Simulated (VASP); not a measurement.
## W under biaxial strain in the (110) plane

How do stress and energy of W follow biaxial strain in the (110) plane?

Program: VASP 6.6.1. Level of theory: r2SCAN; plane waves and PAW (W_sv), in the first sound run; inputs show where later runs differ. Results are calculated unless marked as measured.

## (1) The structure

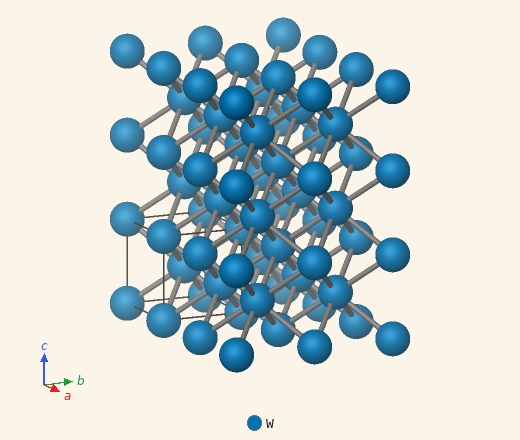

Start, viewed from a free direction; tungsten blue. 3×2×3 cells are drawn. This picture shows the conventional cell, with its axes. Some periodic images of atoms are drawn too.

Structure file:

```
W
1.0
    -1.58000    1.58000    1.58000
     1.58000   -1.58000    1.58000
     1.58000    1.58000   -1.58000
W
1
Direct
  0.00000 0.00000 0.00000
```

## (2) Relax the crystal, r2SCAN

The series starts from the cell that this level prefers, so that zero strain is near zero stress.

This step took 2 runs in a row; the last is shown.

Level: r2SCAN; plane waves and PAW (W_sv).

INCAR reads:

```
SYSTEM = W
PREC = Accurate
ENCUT = 450
EDIFF = 1E-07
NELM = 120
ISMEAR = 1
SIGMA = 0.15
LREAL = .FALSE.
ALGO = Normal
METAGGA = R2SCAN
LASPH = .TRUE.
NBANDS = 13
LORBIT = 11
LWAVE = .FALSE.
LCHARG = .FALSE.
KPAR = 8
IBRION = 2
NSW = 40
ISIF = 3
EDIFFG = -0.005
POTIM = 0.4
```

POSCAR reads:

```
W
1.0
   -1.5865659837      1.5865659837      1.5865659837
    1.5865659837     -1.5865659837      1.5865659837
    1.5865659837      1.5865659837     -1.5865659837
W
1
Direct
    0.0000000000      0.0000000000      0.0000000000
```

KPOINTS reads:

```
Automatic mesh
0
Gamma
26 26 26
0 0 0
```

The projector-augmented-wave data sets are W_sv (PBE family, release 64).

Started as:

```
mpirun -np 8 vasp_std
```

The log of the run:

```text
[banner, memory and clock lines left out]
running    8 mpi-ranks, on    1 nodes
[...]
|                                                                             |
|           W    W    AA    RRRRR   N    N  II  N    N   GGGG   !!!           |
|           W    W   A  A   R    R  NN   N  II  NN   N  G    G  !!!           |
|           W    W  A    A  R    R  N N  N  II  N N  N  G       !!!           |
|           W WW W  AAAAAA  RRRRR   N  N N  II  N  N N  G  GGG   !            |
|           WW  WW  A    A  R   R   N   NN  II  N   NN  G    G                |
|           W    W  A    A  R    R  N    N  II  N    N   GGGG   !!!           |
|                                                                             |
|     For optimal performance we recommend to set                             |
|       NCORE = 2 up to number-of-cores-per-socket                            |
|     NCORE specifies how many cores store one orbital (NPAR=cpu/NCORE).      |
|     This setting can greatly improve the performance of VASP for DFT.       |
[...]
|     You enforced a specific xc type in the INCAR file but a different       |
|     [... a line on the potential file left out ...]
|     I HOPE YOU KNOW WHAT YOU ARE DOING!                                     |
|                                                                             |

 LDA part: xc-table for (None), standard interpolation
 POSCAR, INCAR and KPOINTS ok, starting setup
[...]
entering main loop
       N       E                     dE             d eps       ncg     rms          rms(c)
DAV:   1     0.390853241900E+02    0.39085E+02   -0.70388E+03 13393   0.114E+03
DAV:   2    -0.540803937644E+02   -0.93166E+02   -0.89499E+02 14831   0.305E+02
DAV:   3    -0.556284528478E+02   -0.15481E+01   -0.15442E+01 14641   0.392E+01
DAV:   4    -0.556345033557E+02   -0.60505E-02   -0.60504E-02 14676   0.269E+00
[...]
DAV:  11    -0.513528524222E+02    0.14731E-04   -0.25160E-05 13706   0.647E-02    0.102E-02
DAV:  12    -0.513528527083E+02   -0.28611E-06   -0.25814E-07 13750   0.590E-03    0.574E-03
DAV:  13    -0.513528527250E+02   -0.16685E-07   -0.21262E-08  7248   0.214E-03
   1 F= -.51352853E+02 E0= -.51352885E+02  d E =-.513529E+02
[...]
reached required accuracy - stopping structural energy minimisation
```

Wall time 66 s (8 MPI ranks of AMD EPYC 7R43, shared host); peak memory 1.2 GiB.

Lines that name or quote the potential files are left out of all logs, and their timing lines are given in words.

Parts of OUTCAR (step 2):

```text
  Total       -0.0036736     -0.0036736     -0.0036736     -0.0000000      0.0000000      0.0000000
  in kB       -0.3684449     -0.3684449     -0.3684449     -0.0000000      0.0000000      0.0000000
  external PRESSURE =      -0.3684449 kB  Pullay stress =       0.0000000 kB

 POSITION                                       TOTAL-FORCE (eV/Angst)
 -----------------------------------------------------------------------------------
      0.00000      0.00000      0.00000        -0.000000     -0.000000      0.000000
 -----------------------------------------------------------------------------------
    total drift:                               -0.000000     -0.000000      0.000000

  FREE ENERGIE OF THE ION-ELECTRON SYSTEM (eV)
  ---------------------------------------------------
  free  energy   TOTEN  =       -51.3528527250 eV

  energy  without entropy=      -51.3529492209  energy(sigma->0) =      -51.35288489

 reached required accuracy - stopping structural energy minimisation

[... 3 further parts left out ...]
[key lines of the parts left out:]
E-fermi :  11.1700
```

Read from the output:

| Property | Result |
| --- | --- |
| energy(sigma→0) of the program | -51.3529 eV |
| stress, compression positive | -0.04 along [110], -0.04 across it (mean), GPa |
| volume | 15.975 Å³ |
| ionic steps | 1 |

## (3) Strain along the normal, r2SCAN

One member in full: the plane is strained by 0.5 %, and the strain along the normal is moved by secant steps until the normal stress is under 0.012 GPa or five steps are spent; the atoms relax at each step.

This step took 3 runs, each at a new trial strain with the atoms of the one before; the last is shown.

Level: r2SCAN; plane waves and PAW (W_sv).

INCAR: that of step 2 with these lines changed.

```diff
@@ -15,7 +15,7 @@
 LCHARG = .FALSE.
-KPAR = 8
-IBRION = 2
-NSW = 40
-ISIF = 3
-EDIFFG = -0.005
-POTIM = 0.4
+KPAR = 2
+IBRION = 1
+NSW = 25
+ISIF = 2
+EDIFFG = -0.004
+POTIM = 0.3
```

POSCAR reads:

```
W
1.0
   -1.5944988140      1.5944988140      1.5944988140
    1.5944988140     -1.5944988140      1.5944988140
    1.5799118290      1.5799118290     -1.5944988140
W
1
Direct
    0.0000000000      0.0000000000      0.0000000000
```

KPOINTS is that of step 2.

Started as:

```
mpirun -np 2 vasp_std
```

The log of the run:

```text
[banner, memory and clock lines left out]
running    2 mpi-ranks, on    1 nodes
[...]
[... a notice as in an earlier step ...]

 LDA part: xc-table for (None), standard interpolation
 POSCAR, INCAR and KPOINTS ok, starting setup
[...]
entering main loop
       N       E                     dE             d eps       ncg     rms          rms(c)
DAV:   1     0.391454996688E+02    0.39145E+02   -0.70458E+03 64715   0.114E+03
DAV:   2    -0.540553453694E+02   -0.93201E+02   -0.89481E+02 72086   0.304E+02
DAV:   3    -0.556315845501E+02   -0.15762E+01   -0.15718E+01 70541   0.394E+01
DAV:   4    -0.556379164280E+02   -0.63319E-02   -0.63318E-02 71456   0.273E+00
[...]
DAV:  11    -0.513514954918E+02    0.14260E-04   -0.24991E-05 66286   0.644E-02    0.103E-02
DAV:  12    -0.513514957602E+02   -0.26838E-06   -0.25552E-07 66681   0.587E-03    0.573E-03
DAV:  13    -0.513514957464E+02    0.13717E-07   -0.19984E-08 34793   0.207E-03
   1 F= -.51351496E+02 E0= -.51351528E+02  d E =-.513515E+02
 BRION: g(F)=  0.135E-61 g(S)=  0.000E+00
 reached required accuracy - stopping structural energy minimisation
```

It took 16 min on 2 MPI ranks; peak memory 0.86 GiB.

Parts of OUTCAR (step 3):

```text
  Total       -0.1350813     -0.1350813     -0.2839551      0.1350216     -0.0000000      0.0000000
  in kB      -13.4699017    -13.4699017    -28.3151640     13.4639501     -0.0000000      0.0000000
  external PRESSURE =     -18.4183225 kB  Pullay stress =       0.0000000 kB

 POSITION                                       TOTAL-FORCE (eV/Angst)
 -----------------------------------------------------------------------------------
      0.00000      0.00000      0.00000         0.000000      0.000000      0.000000
 -----------------------------------------------------------------------------------
    total drift:                                0.000000     -0.000000      0.000000

  FREE ENERGIE OF THE ION-ELECTRON SYSTEM (eV)
  ---------------------------------------------------
  free  energy   TOTEN  =       -51.3514957464 eV

  energy  without entropy=      -51.3515924233  energy(sigma->0) =      -51.35152797

[... 1 part as in an earlier step ...]

[... 3 further parts left out ...]
[key lines of the parts left out:]
E-fermi :  11.0862
```

Numbers from this step:

| Quantity | Value |
| --- | --- |
| energy(sigma→0) of the program | -51.3515 eV |
| stress, compression positive | 0.00 along [110], -2.76 across it (mean), GPa |
| ionic steps | 1 |

## (4) All members

The other members went through these steps as far as the tables show, with the same cutoff and, step by step, the same mesh; 29 runs are not shown. The session took 14 core hours (wall time by ranks) on a shared machine.

| in-plane strain (%) | strain along the normal (%) | in-plane stress, tension positive (GPa) | energy above the unstrained row (meV/atom) |
| --- | --- | --- | --- |
| -2.000 | 1.600 | -12.693 | 24.606 |
| -1.500 | 1.190 | -9.275 | 13.645 |
| -1.000 | 0.789 | -6.012 | 5.984 |
| -0.500 | 0.393 | -2.910 | 1.488 |
| 0 | -0.007 | 0.022 | 0.000 |
| 0.500 | -0.419 | 2.762 | 1.357 |
| 1.000 | -0.841 | 5.325 | 5.357 |
| 1.500 | -1.256 | ? | ? |
| 2.000 | -1.653 | 10.166 | 20.729 |

## (5) A fit to the known rows

Fitting a parabola to the 8 known rows (e: strain in %) gives stress = − 0.3170 e² + 5.704 e − 0.002031 in GPa; the residuals are 0.027 GPa r.m.s.

For the withheld row, e = 1.5, the fit gives 7.841 GPa.

## (6) Prediction against calculation

The calculation gives 7.781 GPa, so the prediction is 0.060 GPa too high, more than twice the residual of the fit.

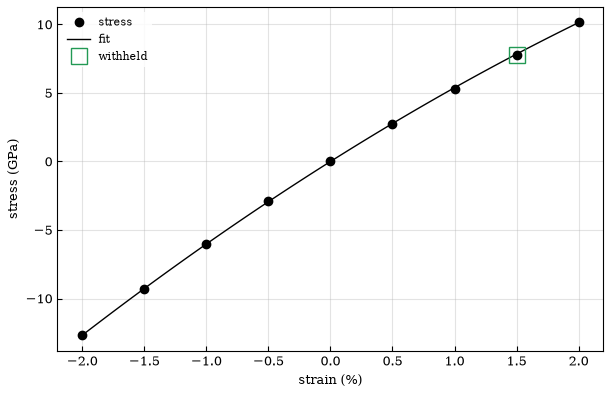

The rows, the fit and the withheld row.

Slopes at zero strain, from cubics through all rows: strain ratio -0.816, stress over strain 565 GPa.

## (7) Outcome

| Quantity | Value |
| --- | --- |
| error of the predicted stress | 0.060 GPa |
| ratio of normal to in-plane strain | -0.816 |
| biaxial modulus | 565 GPa |

**Reading.** As a check, the curvature of the energy gives 567 GPa for the same modulus (energy per volume = M × strain²), 0 % from the slope of the stress. These are static values: temperature and zero-point motion are left out. In a metal the slopes also depend on mesh and smearing, which were held through the series.

[Lines on the potential files, build, host, timing and source positions are cut from VASP's logs without a mark.]

[Logs are printed without paths, hosts, clocks, repeated set-up lines and the standing remarks that a program may print on its own settings, such as how far it seeks lower states.]

[Hosts, paths, dates, database ids (printed as entryN), source tags and the programs' standing remarks are cut or masked in the printed files.]

[In band tables of VASP the shares of atoms and orbitals are scaled to a sum of 1 inside the atoms' spheres.]
